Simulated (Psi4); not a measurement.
**NO+ (nitrosonium): HF/aug-cc-pVTZ**

Aim: the energy change on altering one bond length of NO+ (nitrosonium) at HF/aug-cc-pVTZ, from 2 runs. 

The results are computed with Psi4 1.11.

2 further runs of the same task are left out: 1 that didn't finish, 1 set aside as unsound or not needed.

**1. Starting point**

NO+ has 2 atoms, charge +1, and is taken as a singlet. As SMILES, `N#[O+]`. Geometry: the measured bond length.

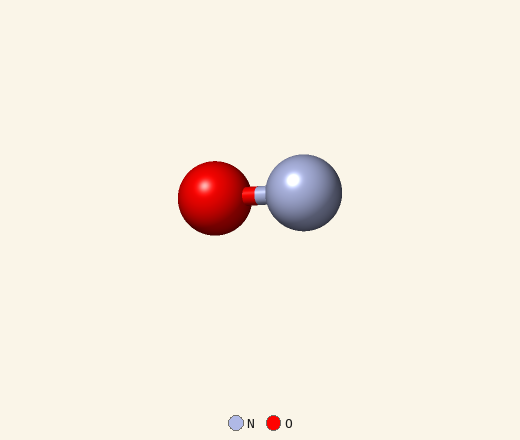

Viewed from a chosen angle; nitrogen light blue, oxygen red.

**2. The energy at HF/aug-cc-pVTZ**

no.in reads:

```
memory 1600 MB

molecule molecule1 {
  1 1
  N      0.000000     0.000000     0.000000
  O      0.000000     0.000000     1.063220
  units angstrom
  symmetry c1
  no_reorient
  no_com
}

set globals {
  basis         aug-cc-pVTZ
  puream        true
  e_convergence 1e-09
  d_convergence 1e-08
  scf_type      pk
}

result, w = energy('scf', return_wfn=True)
print_variables()
```

Run with:

```sh
$ psi4 -i no.in -o no.out -n 1
```

no.out:

```text
[...]
  Running in c1 symmetry.
[...]
  Nuclear repulsion =   27.871864522413048
[...]
  Multiplicity = 1
[...]
  Nalpha       = 7
  Nbeta        = 7
[...]
    Number of basis functions: 92
[...]
   @RHF iter   1:  -128.90478002594944   -1.21483e-01   3.84866e-03 ADIIS/DIIS
[...]
   @RHF iter   9:  -128.96624568420498   -2.93312e-11   3.11263e-09 DIIS
[...]
    Orbital Energies [Eh]
    ---------------------
    Doubly Occupied:
       1A    -21.208419     2A    -16.235966     3A     -2.152769
       4A     -1.349319     5A     -1.149491     6A     -1.149491
       7A     -1.139008
[...]
  @RHF Final Energy:  -128.96624568420498
   => Energetics <=
    Nuclear Repulsion Energy =             27.8718645224130483
    One-Electron Energy =                -224.9072959132486744
    Two-Electron Energy =                  68.0691857066306625
    Total Energy =                       -128.9662456842049778
[...]
 Multipole Moments:
 ------------------------------------------------------------------------------------
     Multipole            Electronic (a.u.)      Nuclear  (a.u.)        Total (a.u.)
 ------------------------------------------------------------------------------------
 L = 1.  Multiply by 2.5417464519 to convert [e a0] to [Debye]
 Dipole X            :         -0.0000000            0.0000000           -0.0000000
 Dipole Y            :          0.0000000            0.0000000            0.0000000
 Dipole Z            :        -15.2552273           16.0735569            0.8183296
 Magnitude           :                                                    0.8183296
[...]
```

It took 2.3 s on 1 thread of AMD EPYC 9B14 (Zen 4), shared host; peak memory 0.35 GiB.

**3. The distorted shape at the same level**

no.dat reads:

```
memory 1600 mb

molecule m {
  1 1
  N      0.00000000     0.00000000    -0.30137352
  O      0.00000000     0.00000000     2.00919461
  units bohr
  symmetry c1
}

set puream true
set e_convergence 1e-09
set d_convergence 1e-08
set scf_type pk

energy_value, wavefunction = energy("hf/aug-cc-pVTZ", return_wfn=True)
oeprop(wavefunction, "LOWDIN_CHARGES", "WIBERG_LOWDIN_INDICES", "MULLIKEN_CHARGES")
```

Run with:

```sh
$ psi4 -i no.dat -o no.out -n 1
```

no.out:

```text
[...]
  Running in c1 symmetry.
[...]
  Nuclear repulsion =   24.236463436375711
[...]
  Multiplicity = 1
[...]
  Nalpha       = 7
  Nbeta        = 7
[...]
    Number of basis functions: 92
[...]
   @RHF iter   1:  -128.78438815083013   -4.76153e-01   4.61917e-03 ADIIS/DIIS
[...]
   @RHF iter  10:  -128.87124941029145   -5.08749e-12   3.91367e-09 DIIS
[...]
    Orbital Energies [Eh]
    ---------------------
    Doubly Occupied:
       1A    -21.210285     2A    -16.293085     3A     -1.993378
       4A     -1.372718     5A     -1.112144     6A     -1.056552
       7A     -1.056552
[...]
  @RHF Final Energy:  -128.87124941029145
   => Energetics <=
    Nuclear Repulsion Energy =             24.2364634363757112
    One-Electron Energy =                -218.0259984011048289
    Two-Electron Energy =                  64.9182855544376594
    Total Energy =                       -128.8712494102914548
[...]
 Multipole Moments:
 ------------------------------------------------------------------------------------
     Multipole            Electronic (a.u.)      Nuclear  (a.u.)        Total (a.u.)
 ------------------------------------------------------------------------------------
 L = 1.  Multiply by 2.5417464519 to convert [e a0] to [Debye]
 Dipole X            :          0.0000000            0.0000000            0.0000000
 Dipole Y            :          0.0000000            0.0000000            0.0000000
 Dipole Z            :         -0.4625263            0.0046361           -0.4578903
 Magnitude           :                                                    0.4578903
[...]
  Mulliken Charges: (a.u.)
   Center  Symbol    Alpha    Beta     Spin     Total
       1     N     3.09724  3.09724  0.00000  0.80552
       2     O     3.90276  3.90276  0.00000  0.19448
   Total alpha =  7.00000, Total beta =  7.00000, Total charge =  1.00000
  Lowdin Charges: (a.u.)
   Center  Symbol    Alpha    Beta     Spin     Total
       1     N     3.23270  3.23270  0.00000  0.53459
       2     O     3.76730  3.76730  0.00000  0.46541
  Total alpha =  7.00000, Total beta =  7.00000, Total charge =  1.00000
[...]
```

Wall time 2.4 s (1 thread of AMD EPYC 9B14 (Zen 4), shared host); peak memory 0.36 GiB.

**4. Results**

At HF/aug-cc-pVTZ:

```
                                                         quantity          value
                                        first shape: total energy  -128.96625 Eh
                                         first shape: HOMO energy      -30.99 eV
                                         first shape: LUMO energy       -7.60 eV
                                       first shape: HOMO–LUMO gap       23.39 eV
                                    distorted shape: total energy  -128.87125 Eh
                                     distorted shape: HOMO energy      -28.75 eV
                                     distorted shape: LUMO energy       -9.64 eV
                                   distorted shape: HOMO–LUMO gap       19.11 eV
energy change with the N1–O2 bond stretched from 1.063 to 1.223 Å       2.585 eV
```

What this shows: With the N1–O2 bond stretched from 1.063 to 1.223 Å the energy rises by 2.58 eV (60 kcal/mol). The first shape isn't relaxed at this level, so the change isn't measured from a minimum.
